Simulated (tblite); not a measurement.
Molecular dynamics, with input and output: C$_{4}$H$_{6}$Si

- system: C$_{4}$H$_{6}$Si (silole)
- method: GFN2-xTB Langevin dynamics, gas phase (tblite 0.8.0)

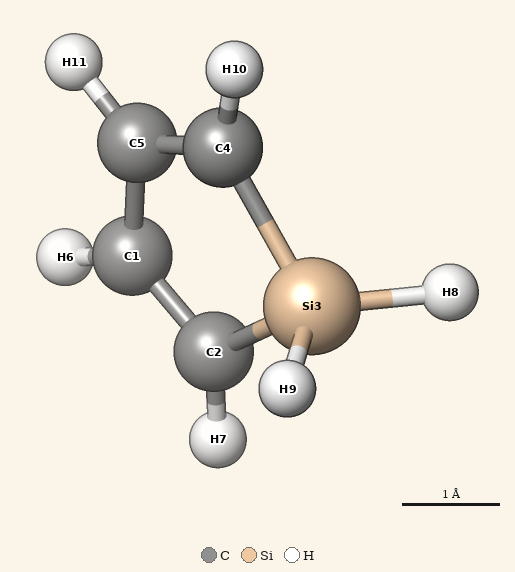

*The structure as given in the input (ball-and-stick view, seen at a tilt; atoms are numbered from 1 in the order of the input).*

Key numbers

| quantity | value |
| --- | --- |
| outcome | finished |
| mean temperature over the second half | 390 K |
| trajectory | 41 frames kept, 1000 fs |
| hardware | 1 CPU thread, shared host |
| wall time | 28 s |
| peak memory | 0.18 GiB |

Input file
```
{"job": {"kind": "md", "xc": "GFN2-xTB", "basis": "xTB", "temperature": 400, "steps": 2000, "every": 50}, "charge": 0, "multiplicity": 1}
C     -1.026515     0.786195    -0.367752
C      0.213973     1.277436    -0.266473
Si     1.391336    -0.098263     0.264105
C     -0.073783    -1.286896     0.288396
C     -1.185258    -0.629079    -0.061329
H     -1.891228     1.369123    -0.655604
H      0.442303     2.310260    -0.470601
H      1.985309     0.121244     1.583786
H      2.394395    -0.430636    -0.748834
H     -0.079149    -2.335658     0.534501
H     -2.165959    -1.081057    -0.126158
```

The first line tells a small driver script what to run in tblite; the rest is the geometry in Å.

Run as:
```bash
OMP_NUM_THREADS=1 python <driver script> task.json out
```

What the program printed
```
t/fs     T/K      E/eV
    0.0   350.9   -361.25235
   25.0   239.7   -360.96764
   50.0   234.7   -360.95816
   75.0   204.6   -360.96804
  100.0   243.5   -361.11214
  125.0   162.0   -360.99638
  150.0   322.7   -361.01027
  175.0   227.9   -360.88159
  200.0   337.4   -361.02352
  225.0   232.6   -360.79717
  250.0   405.3   -360.89202
  275.0   394.0   -360.86320
  300.0   253.2   -360.63181
  325.0   504.4   -360.99167
  350.0   449.7   -360.79060
  375.0   361.6   -360.62308
  400.0   468.7   -360.73964
  425.0   400.7   -360.58277
  450.0   273.7   -360.60881
  475.0   376.5   -360.65457
  500.0   469.9   -360.70749
  525.0   431.8   -360.60121
  550.0   327.1   -360.48198
  575.0   572.0   -360.75614
  600.0   517.5   -360.92538
  625.0   315.7   -360.75020
  650.0   413.4   -360.87040
  675.0   368.6   -360.85198
  700.0   353.9   -360.83555
  725.0   336.0   -360.84573
  750.0   325.8   -360.88834
  775.0   248.8   -360.93067
  800.0   287.5   -360.85310
  825.0   294.0   -360.88676
  850.0   386.3   -360.96229
  875.0   480.8   -360.76829
  900.0   365.2   -360.92763
  925.0   358.6   -360.84647
  950.0   387.0   -360.71913
  975.0   451.7   -360.65714
 1000.0   508.2   -360.78103
```

Trajectory as extended XYZ (Å, eV, eV/Å), 19 of the 41 frames kept, from step=0 to step=40
```
11
Properties=species:S:1:pos:R:3:forces:R:3 step=0 time_fs=0.0 energy=-361.25235 temperature=350.9
C    -1.0265    0.7862   -0.3678   -0.0001  -0.0004   0.0054
C     0.2140    1.2774   -0.2665    0.0008   0.0002  -0.0035
Si    1.3913   -0.0983    0.2641    0.0020   0.0005   0.0004
C    -0.0738   -1.2869    0.2884   -0.0006   0.0008  -0.0020
C    -1.1853   -0.6291   -0.0613   -0.0015   0.0008  -0.0010
H    -1.8912    1.3691   -0.6556    0.0008  -0.0033  -0.0014
H     0.4423    2.3103   -0.4706    0.0007   0.0012   0.0009
H     1.9853    0.1212    1.5838    0.0001  -0.0006  -0.0007
H     2.3944   -0.4306   -0.7488   -0.0014   0.0009   0.0010
H    -0.0791   -2.3357    0.5345    0.0002  -0.0009   0.0015
H    -2.1660   -1.0811   -0.1262   -0.0010   0.0008  -0.0006
11
Properties=species:S:1:pos:R:3:forces:R:3 step=2 time_fs=50.0 energy=-360.95816 temperature=234.7
C    -1.0498    0.7228   -0.3559   -0.1956   0.8055  -0.0875
C     0.1759    1.2567   -0.2631   -0.0335   0.5657  -0.9509
Si    1.3020   -0.1460    0.2585    0.2740  -0.6290   0.4496
C    -0.2127   -1.3261    0.5224    0.6061   0.8629  -0.9520
C    -1.2584   -0.6239    0.0604   -0.7469  -1.0827   0.5637
H    -1.9594    1.2141   -0.6530   -0.0003   0.5879  -0.1955
H     0.3996    2.2951   -0.5992   -0.2011  -1.0285   0.4336
H     1.6780    0.2036    1.6329    0.3881  -0.0701   0.0064
H     2.3933   -0.5669   -0.7026   -0.6806   0.2153   0.5484
H    -0.2531   -2.3488    0.8443   -0.0474  -0.0110   0.0894
H    -2.3145   -0.9448    0.0423    0.6371  -0.2160   0.0950
11
Properties=species:S:1:pos:R:3:forces:R:3 step=4 time_fs=100.0 energy=-361.11214 temperature=243.5
C    -1.1557    0.6738   -0.3761   -0.6141   0.5527  -0.2265
C     0.1146    1.0871   -0.3406   -0.0832  -1.1255   0.3700
Si    1.2027   -0.2922    0.3628   -0.0576   0.0425  -0.3626
C    -0.3254   -1.3689    0.4848   -0.2172   0.0020   0.4220
C    -1.4061   -0.6678    0.1296   -0.6196  -0.3729  -0.3970
H    -1.9285    1.3595   -0.7875    0.2559  -0.8918   0.4195
H     0.3534    2.0146   -0.7548    0.5647   1.1403  -0.3149
H     1.8298    0.0258    1.6345    0.0982   0.0302   0.0982
H     2.0545   -0.9062   -0.6542    0.2168   0.1087  -0.0023
H    -0.4402   -2.3730    0.8531    0.1591  -0.0938   0.0288
H    -2.3935   -1.1517    0.1190    0.2970   0.6076  -0.0352
11
Properties=species:S:1:pos:R:3:forces:R:3 step=7 time_fs=175.0 energy=-360.88159 temperature=227.9
C    -1.1479    0.5722   -0.4861    0.6743  -0.7645   1.1304
C     0.1466    0.9260   -0.2534   -1.5931  -1.9408  -0.2723
Si    1.0823   -0.6156    0.3837   -0.5388   0.7626   0.2493
C    -0.5286   -1.6339    0.3628    0.5651   0.1607   0.1962
C    -1.5091   -0.8583   -0.0841    2.0346   2.6928  -0.4964
H    -1.9673    1.2381   -0.7775    0.4623  -0.2752  -0.0265
H     0.5843    1.8710   -0.4160    0.0131   0.7585  -0.2473
H     1.6890   -0.0315    1.6127   -0.0820  -0.6156  -0.1264
H     2.0049   -1.1491   -0.5833    0.4335  -0.1886  -0.2154
H    -0.7359   -2.6595    0.6358    0.2299   0.1050   0.1130
H    -2.5003   -1.1074   -0.0995   -2.1989  -0.6951  -0.3045
11
Properties=species:S:1:pos:R:3:forces:R:3 step=9 time_fs=225.0 energy=-360.79717 temperature=232.6
C    -1.1899    0.3576   -0.4614   -0.4169   1.2647  -0.8359
C     0.0746    0.8097   -0.3575   -1.1109   1.5190  -0.0839
Si    1.0861   -0.6511    0.2838    0.7525   0.5393   0.0729
C    -0.4650   -1.7203    0.2721   -1.3482  -0.6295  -0.2009
C    -1.5335   -0.9880   -0.1401    0.2065  -0.4746   0.5494
H    -1.9962    0.9814   -0.8632    0.2221  -0.0128   0.2522
H     0.1215    1.9368   -0.5600    0.8171  -1.8268   0.3021
H     1.5036   -0.4197    1.7124   -0.0643  -0.1687  -0.6334
H     2.1954   -0.8805   -0.7157   -0.5389  -0.1283   0.5797
H    -0.6009   -2.7685    0.5682    0.2471   0.5131  -0.1127
H    -2.6337   -1.1769   -0.1824    1.2340  -0.5954   0.1104
11
Properties=species:S:1:pos:R:3:forces:R:3 step=11 time_fs=275.0 energy=-360.86320 temperature=394.0
C    -1.2729    0.2628   -0.6370    0.8938  -1.9424   0.7573
C    -0.0478    0.7443   -0.3655   -0.2468  -1.4476   0.6657
Si    1.1412   -0.6169    0.3293   -2.6580   0.2078  -0.1551
C    -0.3975   -1.7924    0.2198   -0.4312  -0.2439   0.1409
C    -1.5106   -1.2209   -0.2807    2.5637   2.6159  -0.1528
H    -2.0291    0.8339   -1.1088   -0.6719   0.2980  -0.1905
H     0.2184    1.7552   -0.4904    0.1070   0.8570  -0.3419
H     1.5751   -0.4523    1.7108    0.2375   0.0102  -0.1030
H     1.9291   -0.9225   -0.8165    0.9008  -0.2576  -0.3850
H    -0.4279   -2.8384    0.5439    0.0994   0.3874  -0.1773
H    -2.4498   -1.6457   -0.4770   -0.7943  -0.4847  -0.0582
11
Properties=species:S:1:pos:R:3:forces:R:3 step=13 time_fs=325.0 energy=-360.99167 temperature=504.4
C    -1.2687   -0.0028   -0.5585    0.7607   1.2164  -0.7551
C    -0.0930    0.6474   -0.3321   -1.4207  -0.3022   0.2405
Si    1.1037   -0.5880    0.3928   -0.1445  -0.7539   0.3512
C    -0.2308   -1.9527    0.2167    1.3610   1.1687   0.3957
C    -1.2878   -1.4159   -0.3315   -1.6765   0.6062  -0.9455
H    -2.1253    0.4405   -1.0674    0.1517   0.1512   0.3991
H    -0.0581    1.7220   -0.3857    0.2425  -0.0065  -0.2174
H     1.4800   -0.3490    1.7942    0.0230   0.0232  -0.1887
H     2.1700   -1.0064   -0.5099    0.2057   0.1484  -0.0117
H    -0.2529   -2.9706    0.3460    0.5489  -2.0368   0.5352
H    -2.1698   -1.9419   -0.6744   -0.0518  -0.2146   0.1969
11
Properties=species:S:1:pos:R:3:forces:R:3 step=16 time_fs=400.0 energy=-360.73964 temperature=468.7
C    -1.2338   -0.2253   -0.5853   -0.4091   0.0176  -0.2917
C    -0.1388    0.4911   -0.3461    0.2421   1.4142   1.5390
Si    1.1248   -0.6620    0.5329    0.1864   0.9854   0.3004
C     0.0057   -2.1114    0.2852   -0.3511   0.8314  -0.0254
C    -1.0769   -1.6194   -0.3419   -1.5455  -2.9974   0.5985
H    -2.2253    0.0648   -0.9238    0.3738   0.4255  -0.1717
H    -0.1143    1.6078   -0.3057   -0.0692  -1.1153  -0.4393
H     1.6710   -0.3893    1.8992   -0.3672  -0.0177  -0.6123
H     2.0595   -0.7507   -0.5290    1.2142  -0.1225  -0.5809
H     0.1842   -3.1172    0.5784   -0.2120  -0.4423  -0.1158
H    -1.9498   -2.3337   -0.5061    0.9374   1.0210  -0.2008
11
Properties=species:S:1:pos:R:3:forces:R:3 step=18 time_fs=450.0 energy=-360.60881 temperature=273.7
C    -1.2265   -0.4081   -0.5652    0.2093  -0.7268   0.7675
C    -0.2223    0.3443   -0.1128   -0.3174   1.4990  -0.1064
Si    1.2494   -0.7192    0.3929    0.8345   0.6493   1.6816
C     0.1441   -2.2219    0.3680    0.8270  -0.0629  -0.0220
C    -0.9882   -1.8202   -0.1947   -1.2382  -0.0110  -0.1469
H    -2.1821    0.0117   -0.9208    0.5667  -0.6865   0.1902
H    -0.4139    1.4262   -0.0144    0.6904  -0.4981  -0.3988
H     1.4407   -0.5529    1.9542    0.1138   0.0591  -1.2589
H     2.4723   -0.5021   -0.4441   -0.5678  -0.1953   0.3560
H     0.2791   -3.1877    0.8672   -0.1028   0.4573  -0.6154
H    -1.8125   -2.4814   -0.1336   -1.0155  -0.4840  -0.4468
11
Properties=species:S:1:pos:R:3:forces:R:3 step=20 time_fs=500.0 energy=-360.70749 temperature=469.9
C    -1.1691   -0.4614   -0.3026    0.8469  -2.8395   0.2182
C    -0.0980    0.2782   -0.1737    1.6902   0.4283   0.8824
Si    1.4084   -0.8232    0.3561    0.4845   0.4920  -1.5603
C     0.3252   -2.3308    0.1789   -0.9628   2.7505  -0.1348
C    -0.9110   -1.9103   -0.1736    0.6214  -1.0582   0.4111
H    -2.1679   -0.2373   -0.3512   -1.9882   1.0396  -0.4276
H    -0.1490    1.3346   -0.0297    0.0571   0.4746  -0.3494
H     1.9608   -0.3297    1.5821    0.0260   0.0794   0.7114
H     2.6147   -0.9581   -0.5624   -0.6883   0.1689   0.2968
H     0.5310   -3.2778    0.4984    0.4404  -2.1628   0.2476
H    -1.6432   -2.7118   -0.2321   -0.5272   0.6274  -0.2953
11
Properties=species:S:1:pos:R:3:forces:R:3 step=22 time_fs=550.0 energy=-360.48198 temperature=327.1
C    -1.0655   -0.5463   -0.0853    0.0384   1.5905   0.3753
C     0.0867    0.2076   -0.0990   -0.7697  -1.3799   0.4392
Si    1.5533   -1.0031    0.3308   -1.8128   0.4642  -2.6074
C     0.3765   -2.4207   -0.0447    0.1439  -2.1507   1.8714
C    -0.8862   -1.9567    0.0678    0.5646  -1.0096  -0.5109
H    -2.1653   -0.2776   -0.0642    1.5242   0.4912  -0.4584
H     0.2103    1.2582   -0.3277   -0.4540  -0.1957   0.2457
H     2.2055   -1.0329    1.5426    0.6352   0.0511   2.1646
H     2.6051   -0.9336   -0.6299    0.6263   0.1509  -0.7527
H     0.6169   -3.5398    0.2128   -0.5330   2.0389  -0.8082
H    -1.7644   -2.5899    0.0866    0.0369  -0.0509   0.0415
11
Properties=species:S:1:pos:R:3:forces:R:3 step=24 time_fs=600.0 energy=-360.92538 temperature=517.5
C    -0.8737   -0.4166    0.0668    1.0621  -1.3687  -0.4638
C     0.2742    0.2031    0.3554    0.3655  -1.2730  -0.3651
Si    1.6383   -1.1107    0.1962    0.6561   0.3256   0.8735
C     0.3914   -2.4809   -0.0782    0.6060   1.5165   0.1259
C    -0.7788   -1.8989   -0.2243   -2.4784   1.2288   0.9016
H    -1.7454    0.1723    0.0177   -1.2437  -0.0959  -0.0674
H     0.2669    1.2348    0.5964    0.3323   0.5667   0.0958
H     2.4666   -1.2249    1.4218   -0.2339  -0.0073  -0.1820
H     2.5286   -1.0893   -0.9412    0.2031   0.2422  -0.3825
H     0.5653   -3.4958   -0.1792    0.1706  -1.5220  -0.1921
H    -1.7363   -2.4519   -0.2874    0.5603   0.3871  -0.3439
11
Properties=species:S:1:pos:R:3:forces:R:3 step=27 time_fs=675.0 energy=-360.85198 temperature=368.6
C    -0.8961   -0.2667    0.2539    1.0574   0.3982   0.2625
C     0.3588    0.1375    0.5316    0.0388  -1.9312  -0.6587
Si    1.5739   -1.2625    0.1703   -1.3511  -0.5026  -0.2621
C     0.1368   -2.2250   -0.6490   -0.9022   2.2921   1.7663
C    -1.0278   -1.5943   -0.3361    1.2659   0.2257  -0.3360
H    -1.7259    0.3999    0.3803   -0.4841  -0.0966   0.1373
H     0.7494    0.9519    1.0365   -0.2486   1.6911   0.5927
H     2.0437   -1.7940    1.4287    0.0964  -0.2605   0.3664
H     2.6427   -1.2178   -0.7539    0.8642   0.3483  -0.6781
H     0.1616   -3.1023   -1.1768    0.0402  -1.8637  -0.8496
H    -2.0174   -1.9399   -0.5308   -0.3769  -0.3009  -0.3405
11
Properties=species:S:1:pos:R:3:forces:R:3 step=29 time_fs=725.0 energy=-360.84573 temperature=336.0
C    -0.9055   -0.1393    0.1864    2.4482   1.7987   1.7395
C     0.3638    0.0253    0.7213   -1.4880   0.3279  -0.1433
Si    1.3714   -1.4274    0.1931    2.4613  -0.9118   0.6023
C    -0.0406   -2.1147   -0.7506   -2.3708  -1.0338  -1.6844
C    -1.1151   -1.2568   -0.6382    1.0007  -2.2144  -0.7348
H    -1.6319    0.6118    0.4110   -0.6341   0.0794  -0.1519
H     0.6902    0.8280    1.3994   -0.5712  -0.4226  -0.5605
H     1.7451   -2.4080    1.2837   -0.2555   0.5067  -0.3354
H     2.6799   -1.1718   -0.5307   -0.8091   0.0120   0.2172
H    -0.1262   -3.1009   -1.3530    0.1700   1.8361   1.0234
H    -2.0770   -1.4411   -1.0986    0.0485   0.0218   0.0278
11
Properties=species:S:1:pos:R:3:forces:R:3 step=31 time_fs=775.0 energy=-360.93067 temperature=248.8
C    -0.9011    0.0585   -0.0041   -2.1416  -0.2986  -1.4297
C     0.2430    0.0282    0.6261    1.3308  -0.6149   0.0268
Si    1.1372   -1.5489    0.1536    0.5436   0.2094   0.1187
C    -0.3533   -2.0744   -0.8534    1.1850  -0.7775   0.1083
C    -1.2276   -1.0938   -0.9292   -0.5482   1.0875   1.0056
H    -1.5968    0.8619    0.1871   -0.3166   0.0601  -0.5035
H     0.6429    0.8651    1.1384    0.0034   0.3330   0.6472
H     1.6874   -2.3028    1.2645   -0.1238  -0.2491   0.1378
H     2.2393   -1.1159   -0.6975    0.1966  -0.1254  -0.2554
H    -0.4131   -2.9849   -1.4078   -0.1734  -0.2669  -0.2861
H    -2.1064   -1.2110   -1.5642    0.0443   0.6424   0.4305
11
Properties=species:S:1:pos:R:3:forces:R:3 step=33 time_fs=825.0 energy=-360.88676 temperature=294.0
C    -0.9408    0.1607   -0.2530   -0.4431   2.3063  -0.7134
C     0.2157    0.0508    0.3555    0.9634  -0.7028   0.8348
Si    0.9826   -1.6373    0.0062   -0.1980   0.2319   1.2832
C    -0.4827   -1.9845   -1.0553    0.5756  -0.9273   0.0455
C    -1.3174   -0.9713   -1.0088   -1.0206   0.0753  -0.3336
H    -1.4081    1.1572   -0.3879   -0.2778  -0.8861   0.3531
H     0.5873    0.8179    0.9644    0.6004   0.8601   0.5459
H     1.0851   -2.4410    1.2292   -0.0294  -0.0846  -0.1296
H     2.2337   -1.3384   -0.5734    1.0578  -0.0146  -0.6311
H    -0.7505   -2.8816   -1.5296   -0.1275  -0.9114  -0.6015
H    -2.2613   -1.0026   -1.4687   -1.1009   0.0530  -0.6533
11
Properties=species:S:1:pos:R:3:forces:R:3 step=36 time_fs=900.0 energy=-360.92763 temperature=365.2
C    -0.8697    0.1567   -0.8326   -1.0686  -0.4385  -1.2779
C     0.2026    0.0724   -0.0771    1.0445   0.3769   1.5998
Si    0.7933   -1.7258   -0.0054   -0.6095   0.7271   0.3312
C    -0.5797   -2.1861   -1.1661   -0.8377   1.7962  -0.1569
C    -1.3645   -1.0930   -1.4125    1.9242  -1.2558   0.8263
H    -1.4197    1.0153   -1.1578   -0.0825   0.6409   0.3709
H     0.5690    0.8848    0.5751   -0.1208  -0.3624  -0.8310
H     0.3577   -2.3282    1.2292    0.0505  -0.2354   0.6112
H     2.1816   -1.8536   -0.2545    0.8733  -0.1958  -0.2998
H    -0.8418   -3.1812   -1.3483   -0.4806  -0.9900  -0.6848
H    -2.2853   -1.1072   -1.9270   -0.6927  -0.0632  -0.4889
11
Properties=species:S:1:pos:R:3:forces:R:3 step=38 time_fs=950.0 energy=-360.71913 temperature=387.0
C    -1.0371    0.1469   -1.0403    0.6694  -0.3610   1.4662
C    -0.0554    0.0714   -0.0831   -1.0990   2.9248  -0.6555
Si    0.6569   -1.6142    0.1971    0.0682  -0.0816  -1.3121
C    -0.6603   -2.2844   -0.9788   -0.6378   2.1229  -0.8282
C    -1.2871   -1.2075   -1.5707   -0.4390  -0.7957   0.6158
H    -1.6340    1.1265   -1.1677    0.9277  -1.9877  -0.3877
H     0.2058    1.0580    0.3864   -0.0015  -1.1952  -0.1824
H     0.6308   -1.9524    1.5696    0.0295  -0.4038   0.9414
H     1.9453   -1.6483   -0.5145    0.0195  -0.1568   0.2075
H    -0.9137   -3.2509   -1.3513    0.1804  -0.4252   0.0505
H    -2.0756   -1.4078   -2.3020    0.2827   0.3593   0.0845
11
Properties=species:S:1:pos:R:3:forces:R:3 step=40 time_fs=1000.0 energy=-360.78103 temperature=508.2
C    -0.9058    0.0245   -1.2101    0.4850  -1.0273   2.0520
C    -0.1578    0.1751   -0.0844   -1.1388  -1.3367  -1.9302
Si    0.3247   -1.5174    0.4832    1.3362  -0.7323   0.9644
C    -0.8721   -2.3002   -0.7455    0.8559  -0.7181   1.3923
C    -1.3510   -1.3317   -1.4816   -0.4675   1.3481  -0.9845
H    -1.3124    0.7815   -1.7876   -0.3507   1.4022  -0.9685
H     0.3414    1.0432    0.1244    0.6794   1.9807   0.6267
H     0.2680   -1.6878    2.0277    0.0074  -0.0490  -1.3154
H     1.7198   -1.6744   -0.1858   -0.8167  -0.0954   0.6867
H    -1.1092   -3.3231   -0.8911   -0.1692  -0.5723  -0.0424
H    -2.0201   -1.4617   -2.3012   -0.4209  -0.2000  -0.4810
```

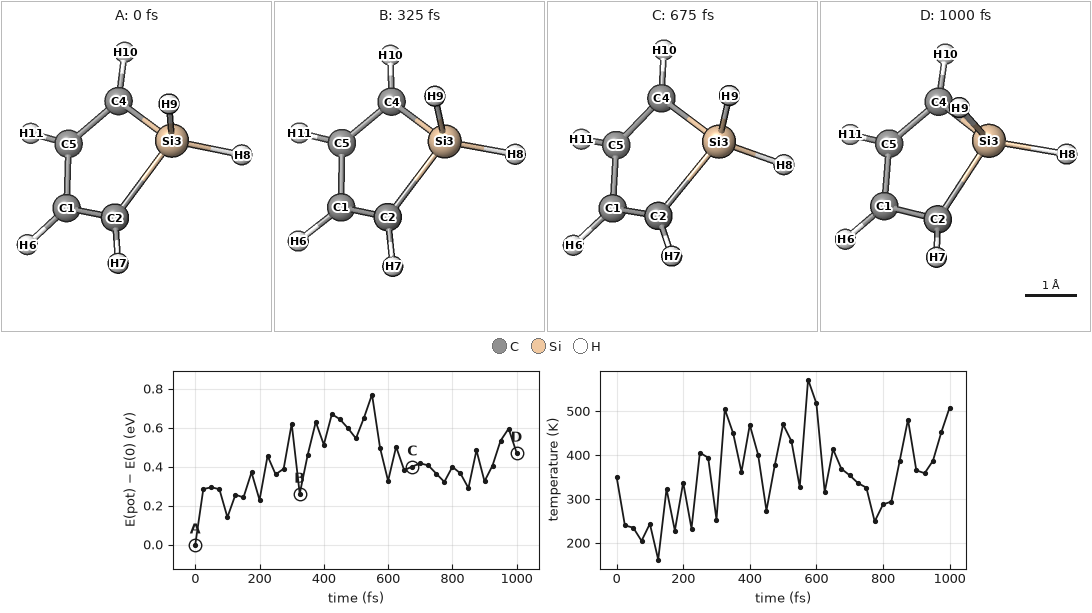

*Frames of the molecular dynamics (ball-and-stick, seen at a tilt) above the curves, on which the letters mark them.*

The trajectory kept here has 41 frames over 1000 fs. The temperature starts at 351 K, ranges from 162 to 572 K and averages 390 K over the second half. The potential energy ends 0.471 eV above its first value. After an unweighted best fit of the last frame on the first, the root-mean-square displacement is 0.18 Å, and H9 has moved furthest (0.39 Å).

Hardware: one thread of AMD EPYC. The machine was shared with other jobs.
